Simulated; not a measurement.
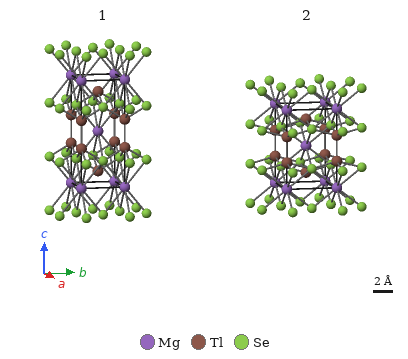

Two geometries of crystalline MgTl2Se2 (built on the CaSi2Ni2-139 type type), drawn at one scale. One is the start of a relaxation, the other its converged end. The picture is a ball-and-stick view of the conventional cell (2 times the calculation's cell), seen slightly off an axis. Lengths and directions refer to the drawn axes.

These are results of DFT, PBEsol, plane waves, PAW, not measurements. Set-up: plane-wave cutoff 420 eV; k-point mesh 6 × 6 × 6; occupations fermi dirac; smearing width 0.03 eV; no spin polarisation; cell and atoms relaxed; force threshold 0.01 eV/Å; at most 120 steps.

Q: Which one is relaxed?

A: Structure 2 is the relaxed one. The largest moves relative to the cell, 0.28 Å, are those of Tl atoms. Mg and Se stay in place. Cell: a = b 4.873 → 5.598 Å (+14.9 %), c 11.856 → 8.721 Å (−26.4 %). Volume −3.0 %. Near-neighbour distances that change, for instance: Mg–Se 3.837 → 3.548 Å, Tl–Tl 3.099 → 2.842 Å, Se–Tl 2.818 → 2.900 Å. Bond angles that change, for instance: Se–Tl–Se 119.7° → 149.7°, Tl–Se–Tl 119.7° → 149.7°, Tl–Tl–Se 120.1° → 105.2°. The space group stays I4/mmm (No. 139). Over 8 accepted moves (12 points after the start) the energy falls by 239 meV per atom. The largest force component goes from 0.47 to 0.00022 eV/Å. Pressure: 2.16 GPa at the start and 0.01 GPa at the end. The line search rejected the trial steps at points 6, 7 of the run, counted from 0. The SCF was repeated twice at an unchanged geometry on a basis and grid sized afresh for the cell, which shifted the energy by 2.6 meV per atom at most.

Timing: the PBEsol relaxation behind this (5 atoms in its input) took 53 s on 2 threads of Arm Neoverse V2, with a peak memory of 0.54 GiB. Launch command: `dft run input.yaml --threads 2 --pin off --max-ram 2211MiB --backend cpu --events-out ev --progress --plain --runs-dir out`. The host was shared, so the time is rough. The program was a development build.
